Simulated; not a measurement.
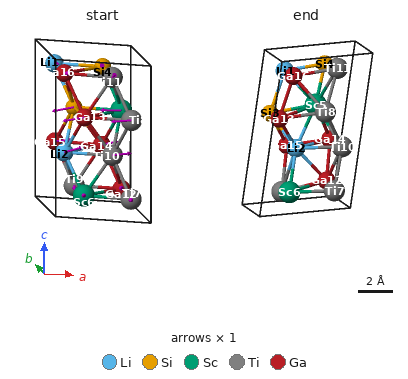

The structure of solid Li$_{2}$Sc$_{2}$Ti$_{5}$Ga$_{5}$Si$_{2}$ (a generated structure, set up in P1) (coarse preliminary run) before (left) and after (right) a relaxation, at one scale. The purple arrows give the displacements (the part carried along by the change of the cell is left out), at their true length.

A ball-and-stick model of the cell of the calculation, reduced to other axes, seen slightly off an axis. Lengths and directions refer to the drawn axes.

Case: elements placed on the hcp lattice at random.

Theory: DFT PBE, scalar-relativistic, plane waves, PAW. Settings: plane-wave cutoff 420 eV; k-point mesh 3 × 3 × 2; occupations gaussian; smearing width 0.1 eV; mesh shifted by (0, 0, 0.5); no spin polarisation; cell and atoms relaxed; force threshold 0.04 eV/Å; at most 50 steps.

### What changed between the two?

The energy falls by 2.884 eV per cell of the calculation in 31 accepted moves (35 points after the start). The largest force component goes from 0.6 to 0.016 eV/Å. Pressure: −8.37 GPa at the start and 0.00 GPa at the end. The line search rejected the trial steps at points 21, 28 of the run, counted from 0. The SCF was repeated twice at an unchanged geometry on a basis and grid sized afresh for the cell, which shifted the energy by 4.0 meV per cell of the calculation at most. The largest moves relative to the cell, 1.36 Å, are those of Si3 and Ga13. Si3 goes along [−3 −1 0]. Largest moves by element: Si 1.36 Å, Ga 1.36 Å, Sc 1.30 Å, Ti 1.27 Å, Li 1.19 Å. Cell: a 6.023 → 5.758 Å (−4.4 %), b 6.023 → 5.635 Å (−6.5 %), c 9.637 → 9.695 Å (+0.6 %), α 90.0° → 98.3°, β 90.0° → 72.8°, γ 120.0° → 118.0°. Volume −12.4 %. Near-neighbour distances that change, for instance: Ti8–Ga16 5.218 → 3.031 Å, Li1–Sc5 5.177 → 3.014 Å, Ti11–Ga13 2.930 → 4.624 Å, Ti8–Ga16 (another image) 2.981 → 4.519 Å. New near contacts form, among them: Li1–Ti8 (4.23 → 2.76 Å), Li2–Sc5 (4.25 → 2.88 Å), Sc5–Ga16 (4.24 → 2.79 Å), Sc6–Ga14 (4.24 → 2.87 Å). Near contacts open, among them: Li1–Sc5 (2.97 → 4.44 Å), Sc6–Ti10 (2.96 → 4.18 Å). Among the angles between lasting bonds that change: Li1–Si3–Sc5 120.5° → 64.1°, Sc5–Si4–Ti9 145.6° → 98.5°, Li1–Si3–Sc5 59.5° → 105.6°. The space group stays P1 (No. 1).

The PBE cell relaxation behind this (16 atoms in its input) took 4.9 min on 4 threads of Intel Xeon 6975P-C (Granite Rapids), with a peak memory of 1.1 GiB. Command: `dft run input.yaml --threads 4 --pin off --max-ram 9216MiB --backend cpu --events-out ev --progress --plain --runs-dir out`. The host was shared, so the time is rough. The program was a development build.
